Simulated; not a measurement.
# Ge(OH)2Cl2 (GeH2Cl2O2): geometry optimisation

The task: find the minimum of Ge(OH)2Cl2 (GeH2Cl2O2) nearest to the start.

Program: an electronic-structure code. Level of theory: RKS CAM-B3LYP-D4/def2-SVP. These are calculated values, not measurements.

## (1) The system as given

7 atoms, charge 0, spin multiplicity 1.

Atoms are counted from 1 here; the program's logs count them from 0.

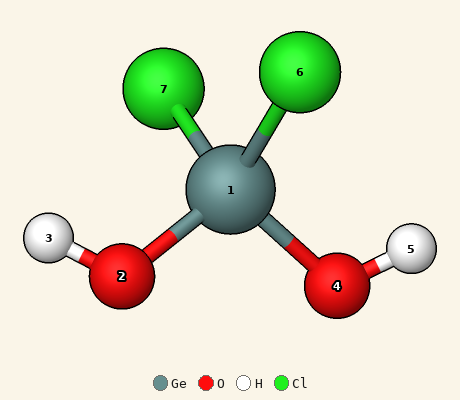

As it starts; germanium teal, oxygen red, hydrogen white, chlorine green; atoms are numbered from 1 in the order of the file.

Coordinates:

```
Ge   -0.1002    0.0021   -0.0702
O    -0.0165    0.0626    1.6940
H    -0.8421   -0.2803    2.0874
O     1.5841   -0.0945   -0.5962
H     1.6811    0.2631   -1.4999
Cl   -1.0360    1.7584   -0.9243
Cl   -1.2703   -1.7114   -0.6907
```

## (2) Relaxation

input.yaml reads:

```yaml
crystal:
  periodic: [false, false, false]
  atoms:
    - { symbol: Ge, position_ang: [-0.100185, 0.002055, -0.07017] }
    - { symbol: O, position_ang: [-0.016511, 0.062579, 1.693958] }
    - { symbol: H, position_ang: [-0.8421, -0.280297, 2.087365] }
    - { symbol: O, position_ang: [1.584086, -0.094507, -0.596221] }
    - { symbol: H, position_ang: [1.681065, 0.263143, -1.499887] }
    - { symbol: Cl, position_ang: [-1.036044, 1.758395, -0.924297] }
    - { symbol: Cl, position_ang: [-1.270312, -1.711358, -0.690748] }
basis:
  gaussian: { orbitals: def2-SVP }
hamiltonian:
  xc: { name: CAM-B3LYP }
  dispersion: d4
output:
  forces: true
relax:
  f_tol: 0.003
  max_steps: 120
```

The run is started by

```bash
$ dft run input.yaml --threads 1 --pin off --max-ram 2560MiB --backend cpu --events-out ev --progress --plain --runs-dir out
```

Standard output:

```text
Warning: RAYON_NUM_THREADS=1 ignored (pool sized by the plan → 1); use --threads N
The last accepted step is kept in <dir> (removed where the run ends without a failure and the disk answers)
Engine: dft, x86_64-unknown-linux-gnu
Functional definition: CAM-B3LYP
  parameter alpha = 0.19
  parameter beta = 0.46
  parameter omega = 0.33/bohr
  parameter ac = 0.81
  exchange = (1 - alpha - beta)*b88_x + beta*b88_x_sr(omega) + alpha*exact_x + beta*exact_x_lr(omega)
  correlation = (1 - ac)*vwn5_c + ac*lyp_c
1059 factors; integrals over basis functions are off by at most 2.4e-4 eV
287 factors; integrals over basis functions are off by at most 1.0e-6 eV
mean field evaluation 1: about -85670.6094 eV, gradient 6.6e1 eV
mean field evaluation 2: about -85661.1608 eV, gradient 1.0e2 eV
mean field evaluation 4: about -85678.2476 eV, gradient 2.4e0 eV
mean field evaluation 8: about -85678.2742 eV, gradient 1.4e-1 eV
mean field evaluation 16: about -85678.2742 eV, gradient 6.0e-5 eV
mean field -85678.27424395 eV, -3148.6185036452 hartree, gradient 6.0e-5 eV, S^2 0.000000; 0 other end points of the search recorded, 0 dependent functions left out
the calculation of the forces begins
reference -85678.27435034 eV, -3148.6185075548 hartree; 42, 42 occupied and 64, 64 virtual orbitals, 1059 factors
relax step   1: F+E_penalty+E_count = -85678.45863406 eV  Δ(F+E_penalty+E_count) = +0.000e0 eV  max|allowed force component| = 7.781e-1 eV/Å  Δτ_max = 0.0000 Å  (26 SCF iters, accepted)
these checks for a lower state are left out or cut short: starts, cluster_reference, orbital_swaps, neighbouring_geometries, increment
1059 factors; integrals over basis functions are off by at most 2.6e-4 eV
287 factors; integrals over basis functions are off by at most 1.0e-6 eV
mean field -85678.31014637 eV, -3148.6198230348 hartree, gradient 6.6e-5 eV, S^2 0.000000; 0 other end points of the search recorded, 0 dependent functions left out
the calculation of the forces begins
reference -85678.31025229 eV, -3148.6198269271 hartree; 42, 42 occupied and 64, 64 virtual orbitals, 1059 factors
relax step   2: F+E_penalty+E_count = -85678.49595218 eV  Δ(F+E_penalty+E_count) = -3.732e-2 eV  max|allowed force component| = 3.943e-1 eV/Å  Δτ_max = 0.0301 Å  (29 SCF iters, accepted)
these checks for a lower state are left out or cut short: starts, cluster_reference, orbital_swaps, neighbouring_geometries, increment
1059 factors; integrals over basis functions are off by at most 2.8e-4 eV
287 factors; integrals over basis functions are off by at most 1.0e-6 eV
mean field -85678.31700916 eV, -3148.6200752377 hartree, gradient 6.5e-5 eV, S^2 0.000000; 0 other end points of the search recorded, 0 dependent functions left out
the calculation of the forces begins
reference -85678.31711503 eV, -3148.6200791283 hartree; 42, 42 occupied and 64, 64 virtual orbitals, 1059 factors
relax step   3: F+E_penalty+E_count = -85678.50315986 eV  Δ(F+E_penalty+E_count) = -7.208e-3 eV  max|allowed force component| = 7.665e-2 eV/Å  Δτ_max = 0.0170 Å  (29 SCF iters, accepted)
these checks for a lower state are left out or cut short: starts, cluster_reference, orbital_swaps, neighbouring_geometries, increment
1059 factors; integrals over basis functions are off by at most 2.9e-4 eV
287 factors; integrals over basis functions are off by at most 1.0e-6 eV
mean field -85678.31859991 eV, -3148.6201336963 hartree, gradient 6.5e-5 eV, S^2 0.000000; 0 other end points of the search recorded, 0 dependent functions left out
the calculation of the forces begins
reference -85678.31870585 eV, -3148.6201375897 hartree; 42, 42 occupied and 64, 64 virtual orbitals, 1059 factors
relax step   4: F+E_penalty+E_count = -85678.50480399 eV  Δ(F+E_penalty+E_count) = -1.644e-3 eV  max|allowed force component| = 3.303e-2 eV/Å  Δτ_max = 0.0123 Å  (29 SCF iters, accepted)
these checks for a lower state are left out or cut short: starts, cluster_reference, orbital_swaps, neighbouring_geometries, increment
1059 factors; integrals over basis functions are off by at most 2.9e-4 eV
287 factors; integrals over basis functions are off by at most 1.0e-6 eV
mean field evaluation 32: about -85678.3020 eV, gradient 9.8e-1 eV
mean field -85678.31912838 eV, -3148.6201531175 hartree, gradient 6.5e-5 eV, S^2 0.000000; 0 other end points of the search recorded, 0 dependent functions left out
the calculation of the forces begins
reference -85678.31923438 eV, -3148.6201570129 hartree; 42, 42 occupied and 64, 64 virtual orbitals, 1059 factors
relax step   5: F+E_penalty+E_count = -85678.50526142 eV  Δ(F+E_penalty+E_count) = -4.574e-4 eV  max|allowed force component| = 1.145e-2 eV/Å  Δτ_max = 0.0132 Å  (29 SCF iters, accepted)
these checks for a lower state are left out or cut short: starts, cluster_reference, orbital_swaps, neighbouring_geometries, increment
1059 factors; integrals over basis functions are off by at most 2.9e-4 eV
287 factors; integrals over basis functions are off by at most 1.0e-6 eV
mean field -85678.31913934 eV, -3148.6201535203 hartree, gradient 4.2e-5 eV, S^2 0.000000; 0 other end points of the search recorded, 0 dependent functions left out
the calculation of the forces begins
reference -85678.31924534 eV, -3148.6201574156 hartree; 42, 42 occupied and 64, 64 virtual orbitals, 1059 factors
relax step   6: F+E_penalty+E_count = -85678.50527264 eV  Δ(F+E_penalty+E_count) = -1.122e-5 eV  max|allowed force component| = 3.041e-3 eV/Å  Δτ_max = 0.0013 Å  (22 SCF iters, accepted)
these checks for a lower state are left out or cut short: starts, cluster_reference, orbital_swaps, neighbouring_geometries, increment
1059 factors; integrals over basis functions are off by at most 2.9e-4 eV
287 factors; integrals over basis functions are off by at most 1.0e-6 eV
mean field -85678.31914957 eV, -3148.6201538961 hartree, gradient 7.0e-6 eV, S^2 0.000000; 0 other end points of the search recorded, 0 dependent functions left out
the calculation of the forces begins
reference -85678.31925555 eV, -3148.6201577910 hartree; 42, 42 occupied and 64, 64 virtual orbitals, 1059 factors
relax step   7: F+E_penalty+E_count = -85678.50528407 eV  Δ(F+E_penalty+E_count) = -1.142e-5 eV  max|allowed force component| = 1.388e-3 eV/Å  Δτ_max = 0.0024 Å  (25 SCF iters, accepted)
these checks for a lower state are left out or cut short: starts, cluster_reference, orbital_swaps, neighbouring_geometries, increment
1059 factors; integrals over basis functions are off by at most 2.9e-4 eV
287 factors; integrals over basis functions are off by at most 1.1e-6 eV
mean field -85678.31916640 eV, -3148.6201545147 hartree, gradient 6.5e-5 eV, S^2 0.000000; 0 other end points of the search recorded, 0 dependent functions left out
the calculation of the forces begins
reference -85678.31927237 eV, -3148.6201584091 hartree; 42, 42 occupied and 64, 64 virtual orbitals, 1059 factors
relax step   8: F+E_penalty+E_count = -85678.50528415 eV  Δ(F+E_penalty+E_count) = -8.712e-8 eV  max|allowed force component| = 1.602e-2 eV/Å  Δτ_max = 0.0100 Å  (29 SCF iters, accepted)
these checks for a lower state are left out or cut short: starts, cluster_reference, orbital_swaps, neighbouring_geometries, increment
1059 factors; integrals over basis functions are off by at most 2.9e-4 eV
287 factors; integrals over basis functions are off by at most 1.1e-6 eV
mean field -85678.31916779 eV, -3148.6201545657 hartree, gradient 7.6e-5 eV, S^2 0.000000; 0 other end points of the search recorded, 0 dependent functions left out
the calculation of the forces begins
reference -85678.31927375 eV, -3148.6201584599 hartree; 42, 42 occupied and 64, 64 virtual orbitals, 1059 factors
relax step   9: F+E_penalty+E_count = -85678.50530267 eV  Δ(F+E_penalty+E_count) = -1.851e-5 eV  max|allowed force component| = 5.364e-3 eV/Å  Δτ_max = 0.0027 Å  (22 SCF iters, accepted)
these checks for a lower state are left out or cut short: starts, cluster_reference, orbital_swaps, neighbouring_geometries, increment
1059 factors; integrals over basis functions are off by at most 2.9e-4 eV
287 factors; integrals over basis functions are off by at most 1.1e-6 eV
mean field -85678.31917217 eV, -3148.6201547265 hartree, gradient 2.4e-5 eV, S^2 0.000000; 0 other end points of the search recorded, 0 dependent functions left out
the calculation of the forces begins
reference -85678.31927813 eV, -3148.6201586208 hartree; 42, 42 occupied and 64, 64 virtual orbitals, 1059 factors
relax step  10: F+E_penalty+E_count = -85678.50530566 eV  Δ(F+E_penalty+E_count) = -2.989e-6 eV  max|allowed force component| = 1.337e-4 eV/Å  Δτ_max = 0.0009 Å  (22 SCF iters, accepted)
1059 factors; integrals over basis functions are off by at most 2.9e-4 eV
287 factors; integrals over basis functions are off by at most 1.1e-6 eV
mean field evaluation 64: about -85678.2518 eV, gradient 4.6e0 eV
mean field -85678.31917217 eV, -3148.6201547265 hartree, gradient 2.4e-5 eV, S^2 0.000000; 1 other end points of the search recorded, 0 dependent functions left out
the calculation of the forces begins
reference -85678.31927813 eV, -3148.6201586208 hartree; 42, 42 occupied and 64, 64 virtual orbitals, 1059 factors
Total energy: -85678.50541163 eV, -3148.6269989004 hartree
Atom 0 at    -0.106667     0.002193    -0.074692 Å, force    -0.000119    -0.000002    -0.000120 eV/Å
Atom 1 at    -0.042978     0.079143     1.661625 Å, force     0.000111     0.000010     0.000108 eV/Å
Atom 2 at    -0.814987    -0.301683     2.099111 Å, force    -0.000126     0.000019     0.000034 eV/Å
Atom 3 at     1.544195    -0.109706    -0.610333 Å, force     0.000134    -0.000018     0.000088 eV/Å
Atom 4 at     1.701922     0.283529    -1.478035 Å, force    -0.000029     0.000000    -0.000134 eV/Å
Atom 5 at    -1.016740     1.741186    -0.925919 Å, force     0.000002     0.000046     0.000043 eV/Å
Atom 6 at    -1.264746    -1.694653    -0.671757 Å, force     0.000027    -0.000055    -0.000020 eV/Å
Dipole moment:    -0.122870     0.002473    -0.086063 e Å
```

Run time: 51 s. Hardware: 1 thread of Intel Xeon Platinum 8488C (Sapphire Rapids), shared host; peak memory 0.33 GiB.

Step by step:

```csv
step,energy from step 1 (eV),largest force component (eV/Å)
1,0.0000,0.7781
2,-0.0373,0.3943
3,-0.0445,0.0766
4,-0.0462,0.0330
5,-0.0466,0.0114
6,-0.0466,0.0030
7,-0.0467,0.0014
8,-0.0467,0.0160
9,-0.0467,0.0054
10,-0.0467,0.0001
```

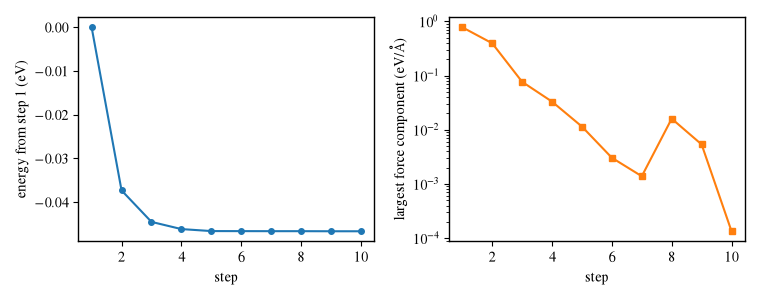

Energy and force, step by step.

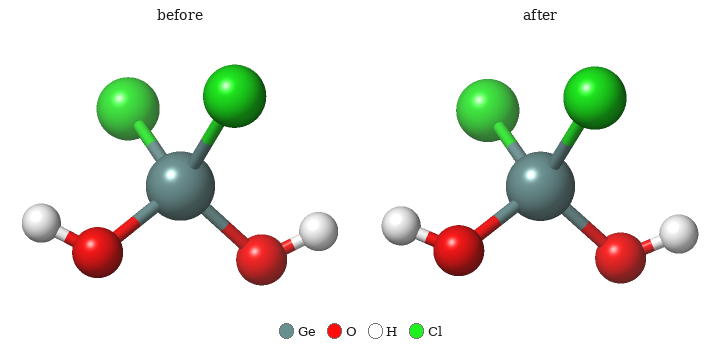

The geometry before (left) and after (right).

Bond lengths before and after, largest changes first:

```csv
bond,before (Å),after (Å),change (Å)
Ge1–O4,1.767,1.739,-0.028
Ge1–O2,1.767,1.739,-0.028
Ge1–Cl6,2.166,2.139,-0.026
Ge1–Cl7,2.166,2.139,-0.026
O4–H5,0.977,0.966,-0.011
O2–H3,0.977,0.966,-0.011
```

## (3) Results

| quantity | value |
| --- | --- |
| energy gained | 0.0467 eV |
| root mean square move | 0.034 Å |
| dipole moment | 0.72 D |

What this shows: Bond lengths: Ge1–O2 1.739 Å, Ge1–O4 1.739 Å, Ge1–Cl6 2.139 Å, Ge1–Cl7 2.139 Å, O2–H3 0.966 Å, O4–H5 0.966 Å. Angles: O2–Ge1–O4 106.0°, O2–Ge1–Cl6 112.1°, O2–Ge1–Cl7 109.5°, O4–Ge1–Cl6 109.5°, O4–Ge1–Cl7 112.1°, Cl6–Ge1–Cl7 107.7°, Ge1–O2–H3 113.9°, Ge1–O4–H5 113.9°. No frequencies were computed here.
